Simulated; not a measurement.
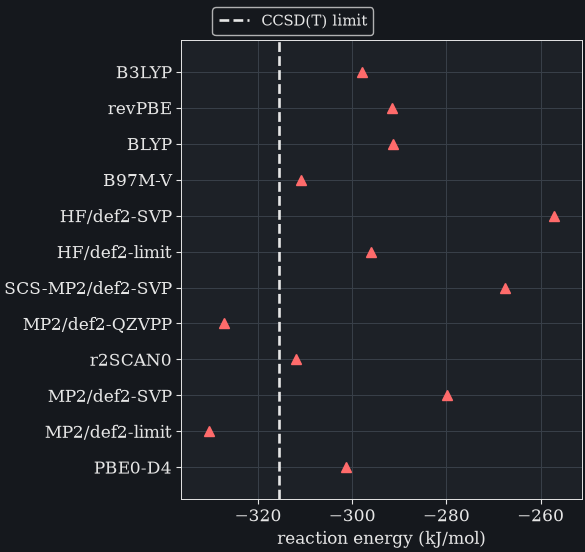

Electronic reaction energy of CH₅FOSi (FCO[SiH3]) → CH₅FOSi (C[SiH](O)F) (SMILES in brackets) at several levels (functionals in def2-TZVPP unless a basis is named), isolated molecules at PBE0-D4 triple-zeta geometries, minima by their frequencies, no zero-point or thermal terms. The line is frozen-core CCSD(T) at the basis limit (MP2 extrapolated from triple and quadruple zeta, plus CCSD(T) less MP2 in a smaller set). No dispersion term is added to B3LYP, revPBE, BLYP and r2SCAN0. The distance of HF/def2-SVP, SCS-MP2/def2-SVP, MP2/def2-QZVPP and MP2/def2-SVP to the limit includes basis error. The limit lies 9.1 kJ/mol from CCSD(T)/def2-TZVPP, so the line itself is uncertain by a part of that.

**Which level comes closest to the line (CCSD(T) limit), and which misses most?**

Closest r2SCAN0 (−311.9 kJ/mol), against −315.6 kJ/mol; farthest HF/def2-SVP (−257.1 kJ/mol).

**Give the values.**

```tsv
level	kJ/mol	less CCSD(T) limit
B3LYP	−298.0	17.6
revPBE	−291.6	24.0
BLYP	−291.3	24.3
B97M-V	−311.0	4.6
HF/def2-SVP	−257.1	58.5
HF/def2-limit	−296.0	19.6
SCS-MP2/def2-SVP	−267.5	48.1
MP2/def2-QZVPP	−327.2	−11.6
r2SCAN0	−311.9	3.7
MP2/def2-SVP	−280.0	35.6
MP2/def2-limit	−330.4	−14.8
PBE0-D4	−301.3	14.3
CCSD(T) limit	−315.6	0.0
```

Note: one conformer of each flexible molecule.
